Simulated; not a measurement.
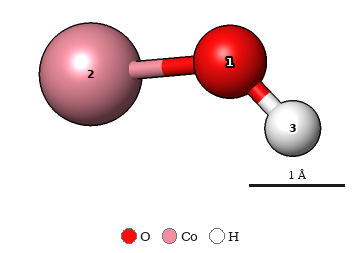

*The structure (ball-and-stick view, seen at a tilt; atoms are numbered from 1 in the order of the input). Sticks mark near contacts.*

## Run report: CoHO (charge +1), single-point calculation

System: CoHO, charge +1, multiplicity 2.
Method: UKS wB97M-V/def2-TZVPP.

The geometry comes from this level: PBE0-D4/def2-TZVPP.

### Output
```
Engine: dft, x86_64-unknown-linux-gnu
Functional definition: wB97M-V
  parameter omega = 0.3/bohr
  parameter cx = 0.15
  parameter cx01 = 1.007
  parameter cx10 = 0.259
  parameter css00 = 0.443
  parameter css04 = -1.437
  parameter css10 = -4.535
  parameter css20 = -3.390
  parameter css43 = 4.278
  parameter cos00 = 1.000
  parameter cos10 = 1.358
  parameter cos20 = 2.924
  parameter cos21 = -8.812
  parameter cos60 = -1.390
  parameter cos61 = 9.142
  parameter b = 6.0
  parameter c = 0.01
  gx(w, u) = 1 - cx + cx01*u + cx10*w
  gss(w, u) = css00 + css04*u^4 + css10*w + css20*w^2 + css43*w^4*u^3
  gos(w, u) = cos00 + cos10*w + (cos20 + cos21*u)*w^2 + (cos60 + cos61*u)*w^6
  exchange = spin_sum(e_x_unif_sr(omega)*gx(b97_w, b97_u_x)) + cx*exact_x_sr(omega) + exact_x_lr(omega)
  correlation = spin_sum(e_c_pw_mod_same_spin*gss(b97_w, b97_u_same))
      + integral(e_c_pw_mod_opposite_spin*gos(b97_w_opposite, b97_u_opposite)) + vv10(b, c)
751 factors; their error is unknown
110 factors; integrals over basis functions are off by at most 6.3e-5 eV
mean field evaluation 1: about -39659.0034 eV, gradient 1.0e2 eV
mean field evaluation 2: about -39366.9887 eV, gradient 3.0e2 eV
mean field evaluation 4: about -39676.5402 eV, gradient 2.2e1 eV
mean field evaluation 8: about -39678.4323 eV, gradient 1.1e0 eV
mean field evaluation 16: about -39679.2972 eV, gradient 3.3e-1 eV
mean field evaluation 32: about -39620.5985 eV, gradient 5.9e1 eV
mean field evaluation 64: about -39679.1098 eV, gradient 5.5e-3 eV
mean field evaluation 96: about -39677.9194 eV, gradient 1.1e0 eV
mean field evaluation 128: about -39679.2997 eV, gradient 8.5e-2 eV
mean field evaluation 160: about -39677.5131 eV, gradient 5.7e0 eV
mean field evaluation 192: about -39673.8375 eV, gradient 1.6e1 eV
mean field evaluation 224: about -39677.2348 eV, gradient 1.7e0 eV
mean field evaluation 256: about -39679.1096 eV, gradient 1.2e-5 eV
mean field evaluation 288: about -39678.9364 eV, gradient 1.1e-1 eV
mean field evaluation 320: about -39679.2433 eV, gradient 8.5e-1 eV
mean field evaluation 352: about -39679.3809 eV, gradient 9.6e-2 eV
mean field -39679.38151544 eV, -1458.1903750418 hartree, gradient 3.5e-6 eV, S^2 1.754534; 21 other end points of the search recorded, 0 dependent functions left out
reference -39679.38154980 eV, -1458.1903763043 hartree; 18, 17 occupied and 91, 92 virtual orbitals, 751 factors
Total energy: -39679.38154980 eV, -1458.1903763043 hartree
```

This output came from the following input.

### The input
```yaml
crystal:
  periodic: [false, false, false]
  atoms:
    - { symbol: O, position_ang: [0.00507154, 0.36903186, -0.29681501] }
    - { symbol: Co, position_ang: [-0.00202084, -0.14704687, 1.36100026] }
    - { symbol: H, position_ang: [-0.0030507, -0.22198499, -1.06417525] }
magnetization:
  spin_polarized: true
  initial_magnetization: 1
total_charge: 1
basis:
  gaussian: { orbitals: def2-TZVPP }
hamiltonian:
  xc: { name: wB97M-V }
```

Run as:
```bash
dft run input.yaml --threads 2 --pin off --max-ram 5120MiB --backend cpu --events-out ev --progress --plain --runs-dir out
```

### Results in brief

- outcome: converged
- total energy: −39679.3815 eV
- ⟨S²⟩: 1.755
- SCF solution under orbital rotations: stable
- hardware: 2 threads of Intel Xeon @ 2.70GHz, 189 GiB of memory available, shared host
- wall time: 2.5 min (CPU time 4.7 min)
- peak memory: 0.45 GiB

⟨S²⟩ is 1.75 against 0.75 for a pure state: the solution is spin-contaminated.
